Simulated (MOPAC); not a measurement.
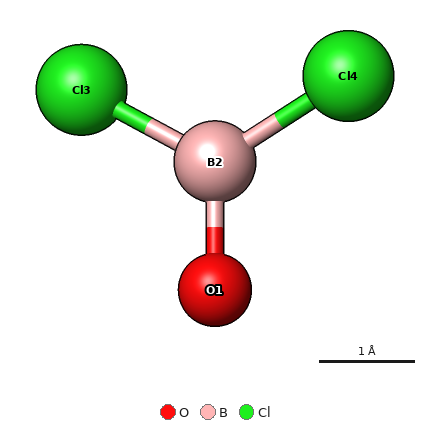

**Figure 1.** The structure as given in the input (ball-and-stick view, seen at a tilt; atoms are numbered from 1 in the order of the input). Bond lengths as drawn: B–Cl 1.73 Å and B–O 1.36 Å.

# Single-point calculation of BCl2O (charge +1)

The run: single-point calculation of BCl2O, charge +1. Method and program: PM7, closed shell, dispersion built in (MOPAC 23.2.5).

The geometry was optimised with PM7.

**The input (calc.mop)**
```
PM7 CHARGE=1 1SCF DISP AUX(PRECISION=6) THREADS=1
BCl2O

O      0.186559 +1    -1.216345 +1    -0.791987 +1
B      0.025967 +1    -0.088701 +1    -0.050046 +1
Cl    -1.495982 +1     0.199969 +1     0.716322 +1
Cl     1.349610 +1     1.012654 +1     0.098040 +1
```

Run as:
```bash
mopac calc.mop
```

**Output**
```
MOPAC v23.2.5
PM7 CALCULATION RESULTS

 *  PM7        - The PM7 Hamiltonian to be used
 *
 *
 *
 *                 CHARGE ON SYSTEM = +1
 *
 *
 *
 *  1SCF       - DO 1 SCF AND THEN STOP
 *  THREADS=1  - MULTI-THREADING NOT USED
 *  AUX        - OUTPUT AUXILIARY INFORMATION
 *  DISP       - PRINT DISPERSION AND HYDROGEN BOND ENERGIES
PM7 CHARGE=1 1SCF DISP AUX(PRECISION=6) THREADS=1
 BCl2O

   ATOM   CHEMICAL          X               Y               Z
  NUMBER   SYMBOL      (ANGSTROMS)     (ANGSTROMS)     (ANGSTROMS)

     1       O          0.18655900  *  -1.21634500  *  -0.79198700  *
     2       B          0.02596700  *  -0.08870100  *  -0.05004600  *
     3      Cl         -1.49598200  *   0.19996900  *   0.71632200  *
     4      Cl          1.34961000  *   1.01265400  *   0.09804000  *

          CARTESIAN COORDINATES

    NO.       ATOM           X           Y           Z

     1         O          0.1866     -1.2163     -0.7920
     2         B          0.0260     -0.0887     -0.0500
     3        Cl         -1.4960      0.2000      0.7163
     4        Cl          1.3496      1.0127      0.0980

           Empirical Formula: O B Cl2  =     4 atoms

      MOLECULAR POINT GROUP   :   C2v

      RHF CALCULATION, NO. OF DOUBLY OCCUPIED LEVELS = 11

 -------------------------------------------------------------------------------
 PM7 CHARGE=1 1SCF DISP AUX(PRECISION=6) THREADS=1
 BCl2O

     1SCF WAS SPECIFIED, SO BFGS WAS NOT USED
     SCF FIELD WAS ACHIEVED

                              PM7 CALCULATION

          FINAL HEAT OF FORMATION =        213.62699 KCAL/MOL =     893.81533 KJ/MOL

          TOTAL ENERGY            =     -20154.12197 KCAL/MOL = ELECTRONIC ENERGY + CORE-CORE REPULSION
          ENERGY OF ATOMS         =      20367.84941 KCAL/MOL
                              SUM =        213.72744 KCAL/MOL
          DISPERSION ENERGY       =         -0.10045 KCAL/MOL
                              SUM =        213.62699 KCAL/MOL = FINAL HEAT OF FORMATION

          TOTAL ENERGY            =       -873.96545 EV
          ELECTRONIC ENERGY       =      -1894.69351 EV
          CORE-CORE REPULSION     =       1020.72806 EV
          COSMO AREA              =        103.94 SQUARE ANGSTROMS
          COSMO VOLUME            =         88.74 CUBIC ANGSTROMS

          IONIZATION POTENTIAL    =         17.306839 EV
          HOMO LUMO ENERGIES (EV) =        -17.307-11.953
          NO. OF FILLED LEVELS    =         11
          MOLECULAR WEIGHT        =         97.7154         POINT GROUP:  C2v

          MOLECULAR DIMENSIONS (Angstroms)

            Atom       Atom       Distance
           Cl     4   Cl     3     3.02326
           Cl     3    O     1     2.19717
           Cl     3    B     2     0.00006

          SCF CALCULATIONS        =          1

          WALL-CLOCK TIME         =      0.039 SECONDS
          COMPUTATION TIME        =      0.040 SECONDS

   ATOM   CHEMICAL          X               Y               Z
  NUMBER   SYMBOL      (ANGSTROMS)     (ANGSTROMS)     (ANGSTROMS)

     1       O          0.18655900  *  -1.21634500  *  -0.79198700  *
     2       B          0.02596700  *  -0.08870100  *  -0.05004600  *
     3      Cl         -1.49598200  *   0.19996900  *   0.71632200  *
     4      Cl          1.34961000  *   1.01265400  *   0.09804000  *

                             CARTESIAN COORDINATES

   1    O        0.186559000    -1.216345000    -0.791987000
   2    B        0.025967000    -0.088701000    -0.050046000
   3   Cl       -1.495982000     0.199969000     0.716322000
   4   Cl        1.349610000     1.012654000     0.098040000

           Empirical Formula: O B Cl2  =     4 atoms

      MOLECULAR POINT GROUP   :   C2v

                  EIGENVALUES
 -37.64799 -31.59175 -30.94823 -22.76582 -21.03912 -20.45898 -20.44919 -17.94247
 -17.62117 -17.43901 -17.30684 -11.95322  -7.19556  -5.84047  -5.39763  -3.53396
  59.44425  59.79308  60.13797  60.33827  60.89709  60.96531  60.99103  61.02988
  61.81176  61.85473

              NET ATOMIC CHARGES AND DIPOLE CONTRIBUTIONS

  ATOM NO.   TYPE          CHARGE      No. of ELECS.   s-Pop       p-Pop       d-Pop
    1          O           0.203178        5.7968     1.91247     3.88435
    2          B           0.414594        2.5854     0.70758     1.87783
    3         Cl           0.191148        6.8089     1.98973     4.81514     0.00398
    4         Cl           0.191080        6.8089     1.98972     4.81522     0.00398
 DIPOLE           X         Y         Z       TOTAL
 POINT-CHG.     0.194    -1.360    -0.895     1.639
 HYBRID         0.025    -0.176    -0.116     0.212
 SUM            0.219    -1.536    -1.010     1.851

          ATOMIC ORBITAL ELECTRON POPULATIONS

     Atom    s        px        py        pz      x^2-y^2     xz        z^2       yz        xy
    1  O   1.91247   0.74417   1.49248   1.64770
    2  B   0.70758   0.72681   0.63230   0.51871
    3 Cl   1.98973   1.11731   1.93428   1.76355   0.00075   0.00132   0.00037   0.00055   0.00100
    4 Cl   1.98972   1.26472   1.63849   1.91201   0.00088   0.00043   0.00055   0.00058   0.00154

 *                    *
 * JOB ENDED NORMALLY *
 *                    *

 TOTAL JOB TIME:             0.04 SECONDS

 == MOPAC DONE ==
```

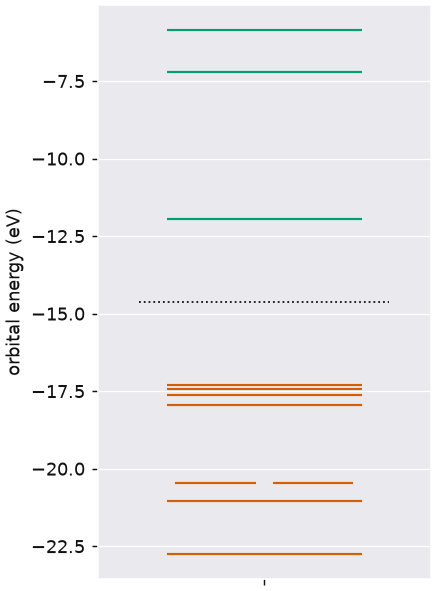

**Figure 2.** Orbital energies near the frontier; the dotted line parts filled from empty levels, and levels within 0.02 eV of each other stand side by side. Highest filled −17.31 eV, lowest empty −11.95 eV, 5.36 eV apart.

**Summary**

```csv
quantity,value
outcome,converged
total energy,−32.117638 hartree
dispersion energy,−0.000160 hartree
heat of formation,213.63 kcal/mol
basis functions,26
HOMO,−17.31 eV
LUMO,−11.95 eV
hardware,"1 thread of Arm Neoverse N1, 16 GiB of memory available, shared host"
peak memory,0.072 GiB
```

**Notes**

MOPAC's energies along a path are heats of formation.
